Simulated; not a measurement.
# H_i in C by PBEsol and r²SCAN

An H interstitial, placed in a void with 10 neighbours (H_i) in C (Fd3̄m), in a supercell of 128 atoms, run with PBEsol and with r²SCAN, both on PBEsol geometries. Chemical potentials are those of the pure elements in each functional. Each panel has its own valence edge at zero. The table lists the levels that lie inside the gap in both.

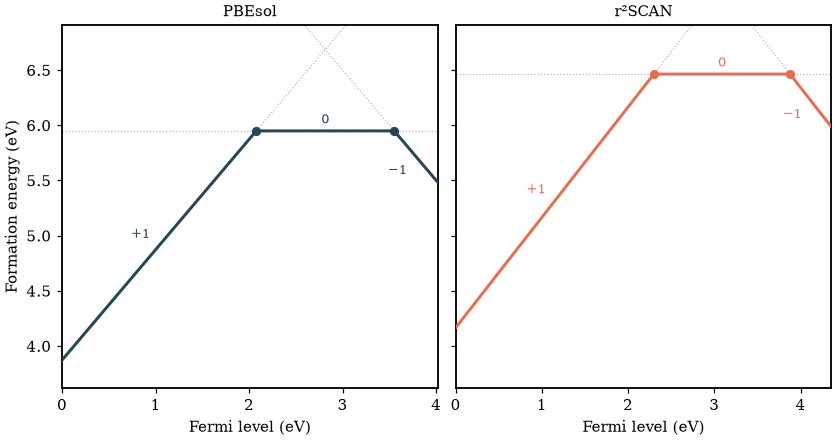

```
level above the valence edge (eV)  PBEsol  r²SCAN
                          ε(+1/0)    2.08    2.30
                          ε(0/−1)    3.55    3.88
                              gap    4.02    4.36
```

The gap opens from 4.02 eV in PBEsol to 4.36 eV in r²SCAN. Through the gap the lowest state goes +1 → 0 → −1 in both. Of the levels inside both gaps, counted from each one's valence edge, ε(0/−1) moves the most, up by 0.33 eV. Under these conditions the neutral defect costs 5.95 eV in PBEsol and 6.46 eV in r²SCAN. Charge states from +1 to −1 were run. Only this site was run; in some charge states another one may be lower. Dotted lines continue the other charge states.

Unless a measurement is named, the values are calculated.

Measured cost of this study's runs, whether or not they are used above:

| run | level | formula | atoms | charge | k-mesh | cutoff | hardware | runs | wall time |
| --- | --- | --- | --- | --- | --- | --- | --- | --- | --- |
| relaxation of atoms | PBEsol | HC128 | 129 | -1 | 1×1×1 | 420 eV | 8 threads of Arm Neoverse V2, overloaded host | 1 | 2.2 min |
| relaxation of atoms | PBEsol, spin-polarised | HC128 | 129 | 0 | 1×1×1 | 420 eV | 8 threads of Arm Neoverse V2, shared host | 1 | 2.7 min |
| relaxation of atoms | PBEsol | HC128 | 129 | +1 | 1×1×1 | 420 eV | 8 threads of Arm Neoverse V2, shared host | 1 | 3.2 min |
| relaxation of atoms and bands | PBEsol | C | 2 | 0 | 4×4×4 | 420 eV | 8 threads of Arm Neoverse V2, shared host | 1 | 1.6 s |
| SCF, from a saved state | PBEsol | HC128 | 129 | -1 to +1 | 2×2×2 | 420 eV | 8 threads of Arm Neoverse V2, shared host | 2 | 70 to 76 s each |
| SCF, from a saved state | PBEsol, spin-polarised | HC128 | 129 | 0 | 2×2×2 | 420 eV | 8 threads of Arm Neoverse V2, shared host | 2 | 2.4 to 2.5 min each |
| SCF and fields at the nuclei, from a saved state | PBEsol, spin-polarised | HC128 | 129 | 0 | 2×2×2 | 420 eV | 8 threads of Arm Neoverse V2, shared host | 1 | 2.8 min |
| SCF and bands | PBEsol | C | 2 | 0 | 8×8×8 | 420 eV | 8 threads of Arm Neoverse V2, shared host | 1 | 1.1 s |
| place-levels (post-processing) | PBEsol | HC128 | 129 | 0 | – | – | 8 threads of Arm Neoverse V2, shared host | 1 | 0.52 s |
| SCF | r2SCAN | HC128 | 129 | -1 to +1 | 2×2×2 | 500 eV | 8 threads of Arm Neoverse V2, shared host | 2 | 92 s to 1.7 min each |
| SCF and fields at the nuclei | r2SCAN, spin-polarised | HC128 | 129 | 0 | 2×2×2 | 500 eV | 8 threads of Arm Neoverse V2, shared host | 1 | 4.5 min |
| SCF | r2SCAN | C | 128 | 0 | 2×2×2 | 500 eV | 8 threads of Arm Neoverse V2, shared host | 1 | 19 s |
| SCF and bands | r2SCAN | C | 2 | 0 | 13×13×13 | 500 eV | 8 threads of Arm Neoverse V2, shared host | 1 | 1.4 s |
| place-levels (post-processing) | r2SCAN | HC128 | 129 | 0 | – | – | 8 threads of Arm Neoverse V2, shared host | 1 | 0.41 s |

Each time is that of one step. Some steps read the files of earlier runs, which need not all be listed here.
